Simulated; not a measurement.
**C$_{6}$H$_{7}$Ga (SMILES [GaH2][c]1ccccc1): density, localisation and related maps**

```csv
atom,x (Å),y (Å),z (Å)
Ga,-0.2370,-1.7465,2.0597
C,-0.0656,-0.4909,0.5766
C,0.5337,-0.8722,-0.6278
C,0.6558,0.0194,-1.6830
C,0.1780,1.3155,-1.5507
C,-0.4204,1.7170,-0.3649
C,-0.5393,0.8202,0.6861
H,0.3105,-3.2092,1.8955
H,-0.9203,-1.2678,3.3903
H,0.9126,-1.8832,-0.7454
H,1.1234,-0.2948,-2.6096
H,0.2725,2.0147,-2.3742
H,-0.7939,2.7297,-0.2609
H,-1.0099,1.1481,1.6084
```

Geometry: PBE0-D4/def2-TZVP.

All numbers below come from RKS PBE0-D4/def2-TZVPP.

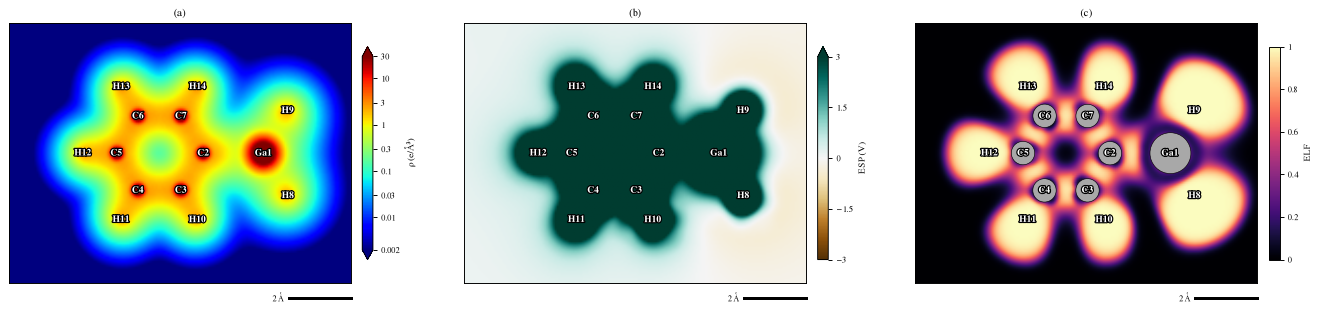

Figure 1. (a) total electron density; (b) molecular electrostatic potential; (c) electron localisation function on the molecular plane. Grey discs cover the atomic cores in the ELF map.

Q: What do the fields say about this system?

A:
- Atoms in the plane: Ga, C and H.
- C–C (1.39 Å): the density is about 2.2 e/Å³ at the midpoint; the ELF peaks at about 0.95 between the atoms; localised, covalent bonding.
- C–Ga (1.95 Å): the density is about 0.81 e/Å³ at the midpoint; the ELF peaks at about 0.95 in the valence shell of C, 0.7 Å from its nucleus, and is about 0.55 at the midpoint.
- C–H (1.08 Å): ρ at the midpoint is about 2.1 e/Å³; the ELF climbs to about 1 towards the hydrogen, as it does in any bond to H; a covalent bond by its length.
- Ga–H (1.57 Å): ρ at the midpoint is about 0.99 e/Å³; the ELF climbs to about 1 towards the hydrogen.
- In this plane, outside the dense part of the molecule, the potential is most negative (−0.4 V) near H8 and H9.

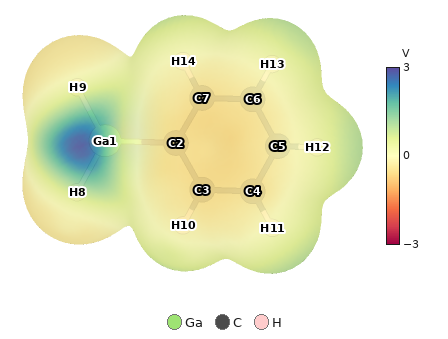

Figure 2. The electrostatic potential painted on the density surface at 0.002 e/bohr³, seen at a tilt; red is negative and blue positive.

Q: Which sites attract a positive test charge, and which a negative one?

A: A positive charge is drawn to the negative regions and a negative charge to the positive ones. The most negative region (about −0.6 V) lies over the π face of the C atoms, the most positive (about +2.8 V) over Ga1.

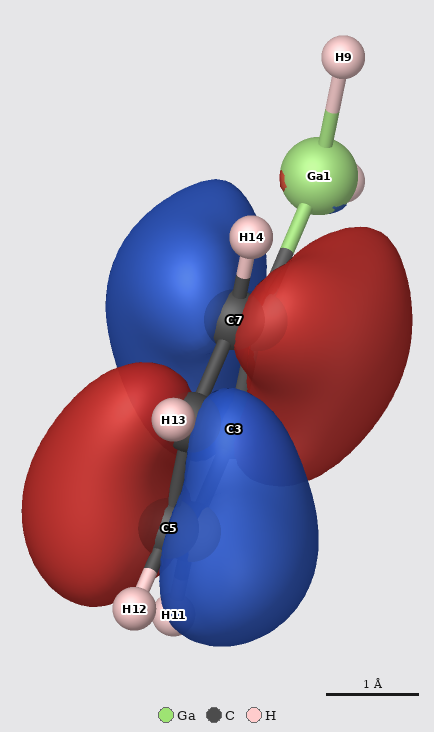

Figure 3. The HOMO−1 at ±0.08 Å⁻³ᐟ² (blue and red are the two phases), seen at an oblique angle.

Q: Describe this orbital and give its energy.

A: It lies mainly on C2 (about 25 %), C5 (about 25 %), C4 (about 10 %), C6 (about 10 %), C3 (about 10 %) and C7 (about 10 %); it changes sign across the molecular plane (π type); π-bonding across C2–C3, C2–C7, C4–C5 and C5–C6; π-antibonding (a node) across C3–C4 and C6–C7. Its energy is −7.49 eV.

Cost: the PBE0-D4/def2-TZVPP single point behind this (14 atoms in its input) took 7.5 s of wall time on 4 threads of Arm Neoverse V1. The command was `dft run in.yaml --threads 4 --pin off --events-out ev --progress --plain --max-ram 11315MiB`. The host was shared, and the program was a development build.
